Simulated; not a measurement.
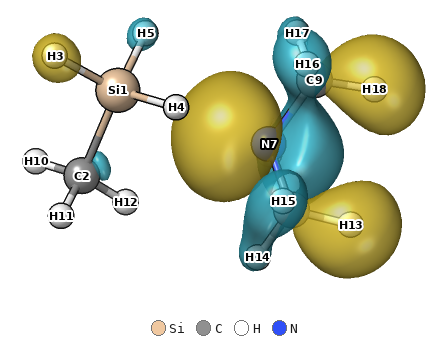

The picture shows: CH6Si···C2H7N. The HOMO at ±0.08 Å⁻³ᐟ² (yellow and cyan are the two phases), seen across its widest extent.

The reactant side of a reaction path; geometry: PBE0-D4/def2-TZVP.

The calculation used an electronic-structure code, RKS PBE0-D4/def2-TZVPP.

Input file:

```
crystal:
  periodic: [false, false, false]
  atoms:
    - {symbol: Si, position_ang: [-1.778723, -0.259899, 0.877267]}
    - {symbol: C, position_ang: [-0.618373, -0.212997, 2.344392]}
    - {symbol: H, position_ang: [-3.179505, -0.197243, 1.395940]}
    - {symbol: H, position_ang: [-1.616086, 0.911907, -0.023374]}
    - {symbol: H, position_ang: [-1.670401, -1.521862, 0.100445]}
    - {symbol: H, position_ang: [1.588328, -0.957836, -0.465761]}
    - {symbol: N, position_ang: [0.908515, -0.252150, -0.717357]}
    - {symbol: C, position_ang: [1.489859, 1.064842, -0.587063]}
    - {symbol: C, position_ang: [0.400439, -0.511707, -2.045632]}
    - {symbol: H, position_ang: [-0.833380, -1.039990, 3.025281]}
    - {symbol: H, position_ang: [-0.741776, 0.718840, 2.901217]}
    - {symbol: H, position_ang: [0.418897, -0.290663, 2.018879]}
    - {symbol: H, position_ang: [2.280950, 1.276789, -1.324655]}
    - {symbol: H, position_ang: [1.909510, 1.191928, 0.413044]}
    - {symbol: H, position_ang: [0.707327, 1.818218, -0.715282]}
    - {symbol: H, position_ang: [-0.437980, 0.160689, -2.249028]}
    - {symbol: H, position_ang: [0.024378, -1.534497, -2.106283]}
    - {symbol: H, position_ang: [1.147821, -0.364468, -2.842128]}
basis:
  gaussian: {orbitals: def2-TZVPP}
hamiltonian: {xc: pbe0, dispersion: d4}
output: {orbitals: {seedname: orbitals}}
```

Launched as:

```sh
dft run in.yaml --threads 4 --pin off --events-out ev --progress --plain --max-ram 46080MiB --backend cuda --devices 0, --max-vram 37GiB
```

### Where does this orbital lie, and at what energy?

Its weight (Hirshfeld) is mainly on N7 (about 55 %), C8 (about 10 %) and C9 (about 10 %). Its energy is −6.65 eV.

Run time: the PBE0-D4/def2-TZVPP run behind this (18 atoms in its input) took 1.5 s of wall time on one NVIDIA H100 GPU, with 4 threads of AMD EPYC 7R13. The host and GPU were shared, so the time is rough. The program was a development build.
